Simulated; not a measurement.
Consider ZnIn (hypothetical), space group Fm-3m.

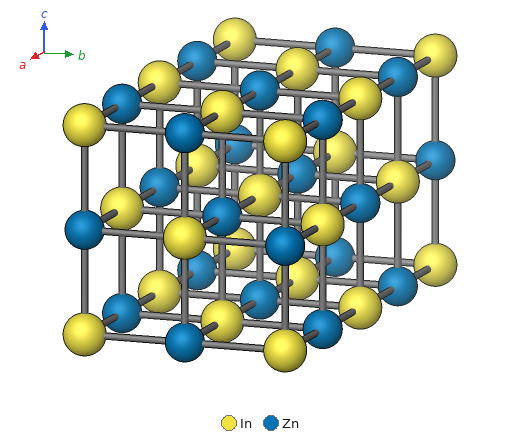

The structure (indium yellow, zinc blue). 2×1×1 conventional cells are drawn. Some periodic images of atoms are drawn too.

```
In Zn
1.0
     0.00000    2.86669    2.86669
     2.86669    0.00000    2.86669
     2.86669    2.86669    0.00000
In Zn
1 1
Direct
  0.00000 0.00000 0.00000
  0.50000 0.50000 0.50000
```

Method: DFT PBE, scalar-relativistic, plane waves, PAW. Settings: cutoff 420 eV, 12×12×12 k-mesh, Methfessel-Paxton occupations, smearing width 0.15 eV, 4×4×4 q-mesh. In a metal soft modes also hang on the k-mesh and the smearing, which were not converged here.

No LO-TO term.

**Question.** What does the calculation give for the vibrational modes at Γ?

2 atoms give 6 modes, of which three are translations at zero and 3 are optical. In the optical mode the centre of mass rests, so Zn takes the share M(In)/(M(Zn) + M(In)) = 64 % of the kinetic energy. The highest mode in this list at Γ, 122.9 cm⁻¹, has its largest share on Zn (64 % of the kinetic energy).

No LO-TO term. Modes at Γ, with each element's share of the kinetic energy:

```csv
mode,frequency (cm⁻¹),symmetry,In %,Zn %
1,0.0,T1u,64,36
2,0.0,T1u,64,36
3,0.0,T1u,64,36
4,122.9,T1u,36,64
5,122.9,T1u,36,64
6,122.9,T1u,36,64
```

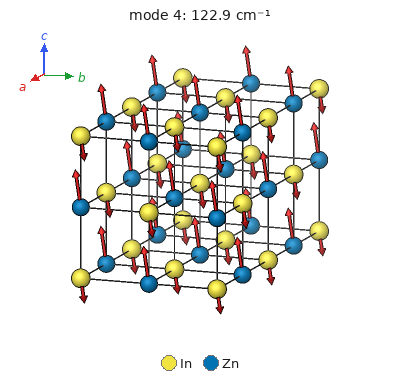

Displacement patterns of mode 4 at Γ; arrows are exaggerated. 2×1×1 conventional cells are drawn.

Wall times in the study that this comes from, which may hold more runs than are used here (PBE, ZnIn, 2 atoms, cutoff 420 eV), all on 4 threads of Arm Neoverse V2, shared host:

| run | k-mesh | q-mesh | runs | wall time |
| --- | --- | --- | --- | --- |
| SCF | 6×6×6 | – | 1 | 0.28 s |
| cell relaxation | 8×8×8 | – | 1 | 2.8 s |
| cell relaxation | 12×12×12 | – | 2 | 2.4 to 2.5 s each |
| DFPT phonons | 12×12×12 | 4×4×4 | 1 | 4.9 min |

[Logs are printed without paths, hosts, clocks, repeated set-up lines and the standing remarks that a program may print on its own settings, such as how far it seeks lower states.]

[Hosts, paths, dates, database ids (printed as entryN), source tags and the programs' standing remarks are cut or masked in the printed files.]

[A step with changed settings may run another functional than the one named; its input shows which.]
